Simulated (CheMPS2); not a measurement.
# DMRG/STO-3G run of BCl2 (SMILES Cl[B]Cl)

What is the energy change on altering one bond length of BCl2 at DMRG/STO-3G? 

Program for the calculation: CheMPS2 1.8.12.

2 further runs of the same task are left out: 1 that didn't finish, 1 set aside as unsound or not needed.

## 1. Starting point

BCl2 has 3 atoms, charge 0, and is taken as a doublet. SMILES: `Cl[B]Cl`. The coordinates come from a PBE0-D4/def2-TZVP relaxation.

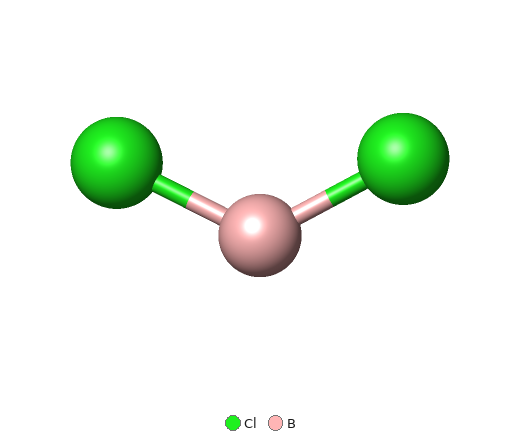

Viewed from a chosen angle; chlorine green, boron pink.

## 2. A single-point energy at DMRG/STO-3G

The input, prepare.py:

```python
from pyscf import ao2mo, cc, dft, gto, mcscf, mp, scf
from pyscf.tools import fcidump

mol = gto.M(atom="""
Cl     0.371500    -1.525600     0.030000
B     -0.463900    -0.050300    -0.256900
Cl     0.081500     1.511100     0.213700
""", basis="sto-3g", spin=1, verbose=4, max_memory=2000)
print("nao = %d" % (mol.nao))
mf = scf.ROHF(mol)
mf.conv_tol = 1e-10
mf.max_cycle = 200
mf.kernel()
if not mf.converged:
    mf = mf.newton().run(mf.mo_coeff, mf.mo_occ)
print(f"SCF energy = {mf.e_tot:.10f}")
# MP2, CCSD and CCSD(T) with the same frozen core
ref = scf.UHF(mol).run(mf.make_rdm1(), conv_tol=1e-10)
pt = mp.MP2(ref, frozen=11).run()
mycc = cc.CCSD(ref, frozen=11)
mycc.max_cycle = 150
mycc.kernel()
print("E(MP2) = %.10f" % (pt.e_tot))
if mycc.converged:
    print("E(CCSD) = %.10f" % (mycc.e_tot))
    print(f"CCSD(T) total energy = {mycc.e_tot + mycc.ccsd_t():.10f}")
# a few density functionals on the same geometry and basis
ks = dft.UKS(mol, xc="revpbe").set(conv_tol=1e-9, verbose=3).run(mf.make_rdm1())
if ks.converged:
    print("E(revPBE) = %.8f" % (ks.e_tot))
ks = dft.UKS(mol, xc="b3lyp").set(conv_tol=1e-9, verbose=3).run(mf.make_rdm1())
if ks.converged:
    print(f"E(B3LYP) = {ks.e_tot:.8f}")
ks = dft.UKS(mol, xc="bhandhlyp").set(conv_tol=1e-9, verbose=3).run(mf.make_rdm1())
if ks.converged:
    print("E(BHLYP) = %.8f" % (ks.e_tot))
ks = dft.UKS(mol, xc="blyp").set(conv_tol=1e-9, verbose=3).run(mf.make_rdm1())
if ks.converged:
    print("E(BLYP) = %.8f" % (ks.e_tot))
ks = dft.UKS(mol, xc="lda,vwn5").set(conv_tol=1e-9, verbose=3).run(mf.make_rdm1())
if ks.converged:
    print(f"E(SVWN5) = {ks.e_tot:.8f}")
# rotate to MP2 natural orbitals
occ_no, mo = mcscf.addons.make_natural_orbitals(mp.MP2(mf.to_uhf(), frozen=11).run())
mf.mo_coeff = mo
# write the integrals of the correlated orbitals
cas = mcscf.CASCI(mf, 12, 17)
h1, ecore = cas.get_h1eff()
fcidump.from_integrals("FCIDUMP", h1, cas.get_h2eff(), 12, 17, nuc=ecore, ms=1)
# FCI check
ci = mcscf.CASCI(mf, 12, (9, 8))
ci.fix_spin_(ss=0.75)
ci.fcisolver.conv_tol = 1e-10
ci.fcisolver.max_cycle = 200
ci.kernel()
print("exact diagonalisation = %.10f" % (ci.e_tot))
```

The input, chemps2.input:

```
FCIDUMP = FCIDUMP
GROUP = 0
MULTIPLICITY = 2
NELECTRONS = 17
IRREP = 0
EXCITATION = 0
SWEEP_STATES = 12, 25, 50, 100, 100
SWEEP_ENERGY_CONV = 1e-04, 1e-04, 1e-04, 1e-04, 1e-06
SWEEP_MAX_SWEEPS = 2, 2, 3, 4, 6
SWEEP_NOISE_PREFAC = 0.5, 0.05, 0.05, 0.005, 0.0
SWEEP_DVDSON_RTOL = 1e-04, 1e-04, 1e-04, 1e-04, 1e-05
NOCC = 0
NACT = 12
NVIR = 0
MOLCAS_FIEDLER = TRUE
PRINT_CORR = FALSE
TMP_FOLDER = .
```

Command:

```
$ python prepare.py && chemps2 --file=chemps2.input
```

The log of the run:

```text
$ python prepare.py

[INPUT] verbose = 4
[INPUT] num. atoms = 3
[INPUT] num. electrons = 39
[INPUT] charge = 0
[INPUT] spin (= nelec alpha-beta = 2S) = 1
[INPUT] symmetry False subgroup None
[INPUT] Mole.unit = angstrom
[INPUT] Symbol           X                Y                Z      unit          X                Y                Z       unit  Magmom
[INPUT]  1 Cl     0.371500000000  -1.525600000000   0.030000000000 AA    0.702033255276  -2.882966175636   0.056691783737 Bohr   0.0
[INPUT]  2 B     -0.463900000000  -0.050300000000  -0.256900000000 AA   -0.876643949186  -0.095053224066  -0.485470641401 Bohr   0.0
[INPUT]  3 Cl     0.081500000000   1.511100000000   0.213700000000 AA    0.154012679152   2.855565146830   0.403834472820 Bohr   0.0

nuclear repulsion = 102.359078510122
number of shells = 13
number of NR pGTOs = 69
number of NR cGTOs = 23
basis = sto-3g
ecp = {}
CPU time:         1.19
nao = 23

******** <class 'pyscf.scf.rohf.ROHF'> ********
method = ROHF
initial guess = minao
damping factor = 0
level_shift factor = 0
DIIS = <class 'pyscf.scf.diis.CDIIS'>
diis_start_cycle = 1
diis_space = 8
diis_damp = 0
SCF conv_tol = 1e-10
SCF conv_tol_grad = None
SCF max_cycles = 200
direct_scf = True
direct_scf_tol = 1e-13
chkfile to save SCF result = tmpdn_098y6
max_memory 2000 MB (current use 108 MB)
num. doubly occ = 19  num. singly occ = 1
[... 122 lines left out ...]
CCSD(T) total energy = -933.5846191005
[... 69 lines left out ...]
sorting_mo_energy = False
[... 111 lines left out ...]
***     Minimum energy           = -933.562866961409
[... 22 lines left out ...]
***     Maximum discarded weight = 4.47255837391449e-05
[... 21 lines left out ...]
***     Maximum discarded weight = 0.000550228773696692
[... 28 lines left out ...]
***     Minimum energy           = -933.584270665315
[... 21 lines left out ...]
***     Minimum energy           = -933.584398234637
[... 22 lines left out ...]
***     Maximum discarded weight = 1.10309538822038e-05
[... 28 lines left out ...]
***     Minimum energy           = -933.58499817454
[... 21 lines left out ...]
***     Minimum energy           = -933.585002518773
[... 23 lines left out ...]
***     Maximum discarded weight during the last sweep     = 1.71794676093418e-05
******************************************************************
```

Run time: 37 s. Hardware: 1 thread of AMD EPYC 7R43 (Zen 3), shared host; peak memory 0.18 GiB.

## 3. The distorted shape: a single-point energy at DMRG/STO-3G

The input, prepare.py:

```python
from pyscf import ao2mo, cc, dft, gto, mcscf, mp, scf
from pyscf.tools import fcidump

mol = gto.M(atom="""
Cl
B 1 1.71951
Cl 2 2.5793 1 125.40165
""", basis="sto-3g", charge=0, spin=1, verbose=4, max_memory=2000)
print("basis functions               : %d" % (mol.nao))
mf = scf.ROHF(mol)
mf.conv_tol = 1e-10
mf.max_cycle = 200
mf.kernel()
if not mf.converged:
    mf = mf.newton().run(mf.mo_coeff, mf.mo_occ)
print(f"reference energy              : {mf.e_tot:.10f}")
ref = scf.UHF(mol).run(mf.make_rdm1(), conv_tol=1e-10)
pt = mp.MP2(ref, frozen=11).run()
mycc = cc.CCSD(ref, frozen=11)
mycc.max_cycle = 150
mycc.kernel()
print("MP2 total energy              : %.10f" % (pt.e_tot))
if mycc.converged:
    print("CCSD total energy             : %.10f" % (mycc.e_tot))
    print("CCSD(T) total energy          : %.10f" % (mycc.e_tot + mycc.ccsd_t()))
ks = dft.UKS(mol, xc="revpbe").set(conv_tol=1e-9, verbose=3).run(mf.make_rdm1())
if ks.converged:
    print(f"E(revPBE)                     : {ks.e_tot:.8f}")
ks = dft.UKS(mol, xc="b3lyp").set(conv_tol=1e-9, verbose=3).run(mf.make_rdm1())
if ks.converged:
    print("E(B3LYP)                      : %.8f" % (ks.e_tot))
ks = dft.UKS(mol, xc="bhandhlyp").set(conv_tol=1e-9, verbose=3).run(mf.make_rdm1())
if ks.converged:
    print("E(BHLYP)                      : %.8f" % (ks.e_tot))
ks = dft.UKS(mol, xc="blyp").set(conv_tol=1e-9, verbose=3).run(mf.make_rdm1())
if ks.converged:
    print(f"E(BLYP)                       : {ks.e_tot:.8f}")
ks = dft.UKS(mol, xc="lda,vwn5").set(conv_tol=1e-9, verbose=3).run(mf.make_rdm1())
if ks.converged:
    print("E(SVWN5)                      : %.8f" % (ks.e_tot))
occ_no, mo = mcscf.addons.make_natural_orbitals(mp.MP2(mf.to_uhf(), frozen=11).run())
mf.mo_coeff = mo
cas = mcscf.CASCI(mf, 12, 17)
h1, ecore = cas.get_h1eff()
fcidump.from_integrals("FCIDUMP", h1, cas.get_h2eff(), 12, 17, nuc=ecore, ms=1)
ci = mcscf.CASCI(mf, 12, (9, 8))
ci.fix_spin_(ss=0.75)
ci.fcisolver.conv_tol = 1e-10
ci.fcisolver.max_cycle = 200
ci.kernel()
print(f"FCI energy                    : {ci.e_tot:.10f}")
```

The input, chemps2.input:

```
FCIDUMP = FCIDUMP
GROUP = 0
MULTIPLICITY = 2
NELECTRONS = 17
IRREP = 0
EXCITATION = 0
SWEEP_STATES = 75, 100, 100
SWEEP_ENERGY_CONV = 1e-05, 1e-05, 1e-07
SWEEP_MAX_SWEEPS = 2, 3, 6
SWEEP_NOISE_PREFAC = 0.05, 0.005, 0.0
SWEEP_DVDSON_RTOL = 1e-04, 1e-04, 1e-05
NOCC = 0
NACT = 12
NVIR = 0
MOLCAS_FIEDLER = TRUE
PRINT_CORR = TRUE
TMP_FOLDER = .
```

Command:

```
$ python prepare.py && chemps2 --file=chemps2.input
```

The log of the run:

```text
$ python prepare.py

[INPUT] verbose = 4
[INPUT] num. atoms = 3
[INPUT] num. electrons = 39
[INPUT] charge = 0
[INPUT] spin (= nelec alpha-beta = 2S) = 1
[INPUT] symmetry False subgroup None
[INPUT] Mole.unit = angstrom
[INPUT] Symbol           X                Y                Z      unit          X                Y                Z       unit  Magmom
[INPUT]  1 Cl     0.000000000000   0.000000000000   0.000000000000 AA    0.000000000000   0.000000000000   0.000000000000 Bohr   0.0
[INPUT]  2 B      1.719510000000   0.000000000000   0.000000000000 AA    3.249402968451   0.000000000000   0.000000000000 Bohr   0.0
[INPUT]  3 Cl     3.213710473680   0.000000000000   2.102416094510 AA    6.073032638902   0.000000000000   3.972990618501 Bohr   0.0

nuclear repulsion = 83.4202532600085
number of shells = 13
number of NR pGTOs = 69
number of NR cGTOs = 23
basis = sto-3g
ecp = {}
CPU time:         1.10
basis functions               : 23

******** <class 'pyscf.scf.rohf.ROHF'> ********
method = ROHF
initial guess = minao
damping factor = 0
level_shift factor = 0
DIIS = <class 'pyscf.scf.diis.CDIIS'>
diis_start_cycle = 1
diis_space = 8
diis_damp = 0
SCF conv_tol = 1e-10
SCF conv_tol_grad = None
SCF max_cycles = 200
direct_scf = True
direct_scf_tol = 1e-13
chkfile to save SCF result = tmpwldjsx03
max_memory 2000 MB (current use 108 MB)
num. doubly occ = 19  num. singly occ = 1
[... 120 lines left out ...]
converged SCF energy = -933.421395228888  <S^2> = 1.0077082  2S+1 = 2.2429518
[... 50 lines left out ...]
CCSD total energy             : -933.4812417968
[... 33 lines left out ...]
converged SCF energy = -934.818963340969  <S^2> = 0.83693125  2S+1 = 2.0851199
[... 52 lines left out ...]
CASCI converged
[... 88 lines left out ...]
***     Minimum energy           = -933.48419720392
[... 14 lines left out ...]
***     Minimum energy           = -933.485168337877
[... 15 lines left out ...]
***     Maximum discarded weight = 6.45889811040138e-07
[... 14 lines left out ...]
***     Maximum discarded weight = 7.89740966793014e-07
[... 20 lines left out ...]
***     Minimum energy           = -933.48518306223
[... 15 lines left out ...]
***     Maximum discarded weight during the last sweep     = 7.9764787537249e-07
[... 78 lines left out ...]
Singlet diradical correlation function = < d_i,up d_j,down > + < d_i,down d_j,up > - < d_i,up > * < d_j,down > - < d_i,down > * < d_j,up >
Hamiltonian index order is used!

   Columns 1 to 8

   -0.000005   -0.000009    0.000009   -0.000009    0.000001   -0.000006    0.000053    0.001201
   -0.000009   -0.000043   -0.000001   -0.000019    0.000008   -0.000030    0.000263    0.003847
    0.000009   -0.000001   -0.000000    0.000003    0.000031    0.000049    0.000041    0.000166
[... 8 lines of this table left out ...]
    0.000115    0.000047    0.000134    0.000182    0.001888    0.002497    0.010137    0.001559

   Columns 9 to 12

   -0.000818    0.001908   -0.000001    0.000115
   -0.002815   -0.000436    0.008654    0.000047
   -0.000201    0.000324    0.000041    0.000134
[... 8 lines of this table left out ...]
   -0.000851    0.002120    0.003228   -0.000113

--------------------------------------------------------
Two-orbital mutual information = 0.5 * ( s1(i) + s1(j) - s2(i,j) ) * ( 1 - delta(i,j) )
Hamiltonian index order is used!

   Columns 1 to 8

    0           0.000039    0.000416    0.002937    0.000744    0.000002    0.000108    0.001354
    0.000039    0           0.000001    0.000043    0.000008    0.002166    0.000190    0.004670
    0.000416    0.000001    0           0.000546    0.000221    0.000090    0.000332    0.000135
[... 8 lines of this table left out ...]
    0.000101    0.000010    0.001176    0.000150    0.006766    0.008241    0.046938    0.005201

   Columns 9 to 12

    0.007956    0.004905    0.000007    0.000101
    0.008647    0.000318    0.026786    0.000010
    0.002329    0.000777    0.000073    0.001176
[... 8 lines of this table left out ...]
    0.002512    0.002639    0.007354    0

--------------------------------------------------------
```

Wall time 47 s (1 thread of AMD EPYC 7R43 (Zen 3), shared host); peak memory 0.17 GiB.

## 4. What came out

At DMRG/STO-3G, 11 core orbitals frozen:

| quantity | value |
| --- | --- |
| run 1, DMRG/STO-3G: total energy | -933.58500 Eh |
| distorted shape: total energy | -933.48518 Eh |
| energy change with the B2–Cl3 bond stretched from 1.720 to 2.579 Å | 2.716 eV |

What this shows: With the B2–Cl3 bond stretched from 1.720 to 2.579 Å the energy rises by 2.72 eV (63 kcal/mol). The first shape isn't relaxed at this level, so the change isn't measured from a minimum. The minimal basis adds a large error of its own.
